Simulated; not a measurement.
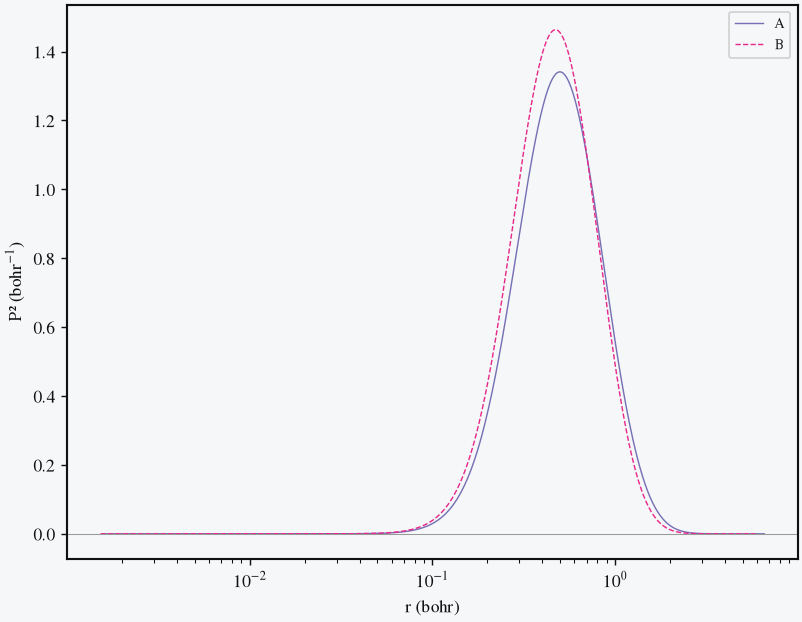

Two nuclei with the same 29 electrons, [Ar] 3d10 4s1 (high spin), were computed: As⁴⁺; Ge³⁺. Level of theory: scalar-relativistic Kohn-Sham, LB94 model potential, spin-polarised, spherical densities, finite nucleus. Computed with the in-house radial solver.

The plot shows P² of the 3d up orbital in both runs (large components where relativistic).

**Assign A and B.**

A is Ge³⁺ (⟨r⟩ = 0.717 bohr, eigenvalue −74.2 eV); B is As⁴⁺ (⟨r⟩ = 0.662 bohr, eigenvalue −102.7 eV). The larger nuclear charge pulls the orbital in.

Run times: of two timed runs behind this, the shorter took 5.6 s of wall time and the longer 5.7 s, on one thread (processor not recorded).
